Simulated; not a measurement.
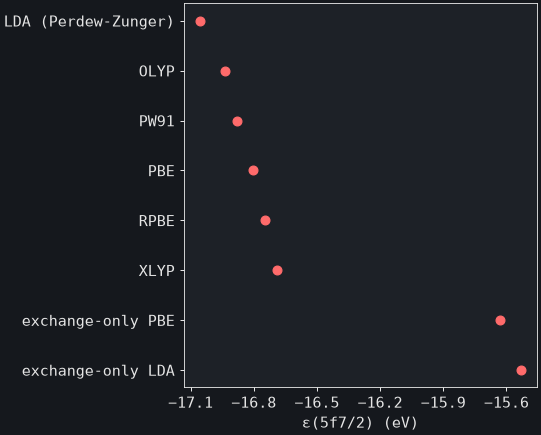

The berkelium ion Bk²⁺ in the configuration [Rn] 5f9 (open shells shared over both j by 2j + 1). All runs are Dirac and spherical, computed with the in-house radial solver. The plot shows the eigenvalue (eV) of the 5f7/2 orbital by 8 methods.

**How much do the methods differ, and in which order?**

The deepest is LDA (Perdew-Zunger) (−17.06) and the shallowest exchange-only LDA (−15.53), a spread of 1.53 eV. In order (eV): LDA (Perdew-Zunger) (−17.06), OLYP (−16.94), PW91 (−16.88), PBE (−16.80), RPBE (−16.74), XLYP (−16.69), exchange-only PBE (−15.63), exchange-only LDA (−15.53).

Cost: 8 timed runs behind this took 0.26 to 0.3 s of wall time each (median 0.28 s), on one thread (processor not recorded).
